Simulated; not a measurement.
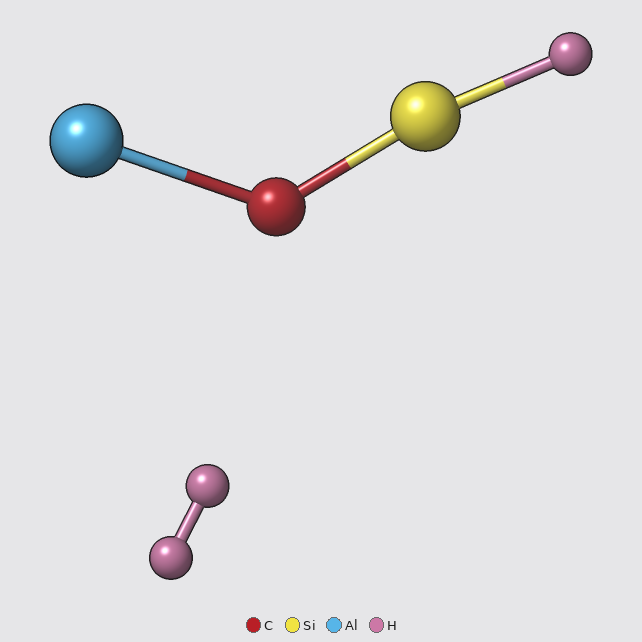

Figure made from data computed with an electronic-structure code.

Every bond is drawn as one stick, whatever its order.

**What is the molecular formula?**

CH3AlSi, 6 atoms: 1 carbon, 3 hydrogen, 1 aluminium and 1 silicon. Judged by distances it falls into 2 fragments: CHAlSi, H2.

**How many bonds of each kind are drawn?**

1 C–Si, 1 C–Al, 1 H–H, 1 Si–H. Sticks follow a distance rule.

Run time: the run behind this (6 atoms in its input) took 32 s (wall time) on 2 threads of Arm Neoverse V1. The host was shared, and the program was a development build.
